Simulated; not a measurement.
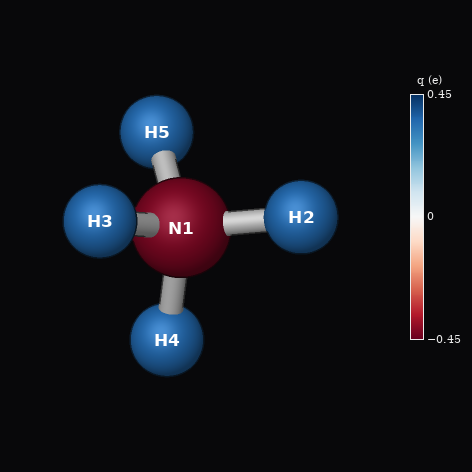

Atoms are coloured by their Mulliken charges. State: charge +1, singlet. The geometry was computed by an optimisation with PBE0-D4/def2-TZVP. No frequency run is at hand to confirm it as a minimum. Level of theory: RKS PBE0-D4/def2-TZVP.

List the Mulliken charges.

```
atom  value (e)
  N1      −0.42
  H2       0.35
  H3       0.35
  H4       0.35
  H5       0.35
```

Mulliken values depend strongly on the basis set and can even reverse the polarity of a bond.

The PBE0-D4/def2-TZVP relaxation behind this (5 atoms in its input) took 1.1 s (wall time) on 2 threads of Arm Neoverse V2. The host was shared, so the time is rough. The program was a development build.
